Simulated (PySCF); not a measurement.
Input file:

```
{"job": {"kind": "nmr", "xc": "PBE0", "basis": "pcSseg-1"}, "charge": 0, "multiplicity": 1}
C     -2.823693     0.459323     0.696625
C     -1.641004     0.040046     1.109601
C     -0.906193    -1.118381     0.537146
Si     0.550199    -0.558216    -0.549258
O      1.505105     0.229164     0.498091
C      2.719758     0.865883     0.244176
H     -3.357736    -0.045716    -0.092354
H     -3.311484     1.316000     1.129668
H     -1.124503     0.566482     1.901258
H     -1.575340    -1.721069    -0.075117
H     -0.533799    -1.748975     1.344846
H      1.249121    -1.709676    -1.135672
H      0.109196     0.321119    -1.637506
H      3.446398     0.165562    -0.174713
H      2.586338     1.689313    -0.461509
H      3.100038     1.258085     1.188274
```

Launched as:

```sh
OMP_NUM_THREADS=1 python probes_run.py task.json out
```

Geometry: GFN2-xTB.

Method: PySCF 2.14.0, PBE0/pcSseg-1, SCF density, gas phase, non-relativistic.

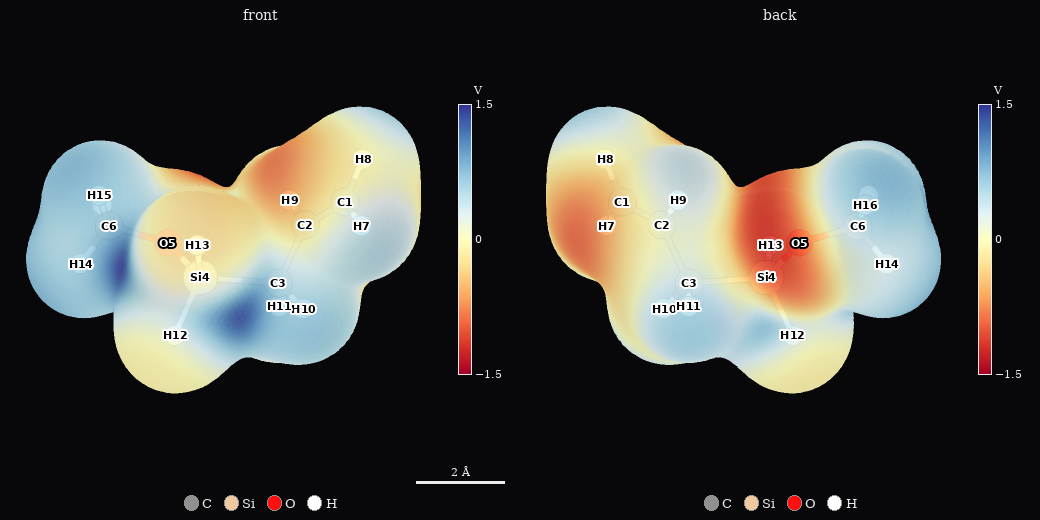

C₄H₁₀OSi (SMILES C=CC[SiH2]OC). The electrostatic potential painted on the density surface at 0.002 e/bohr³, seen from the front and from behind; the colour scale runs from red (negative) to blue (positive).

Describe the electrostatic potential map.

The most negative region (about −1.2 V) lies over O5, the most positive (about +1.3 V) over Si4. O5 is a likely acceptor of a hydrogen bond.

How polar is the molecule by this calculation?

Its dipole moment is 1.22 D.

Timing: the PBE0/pcSseg-1 NMR shielding run behind this (16 atoms in its input) took 23 s of wall time on one thread of Arm Neoverse V1, with a peak memory of 0.69 GiB. The host was shared with other jobs, which can slow a run.
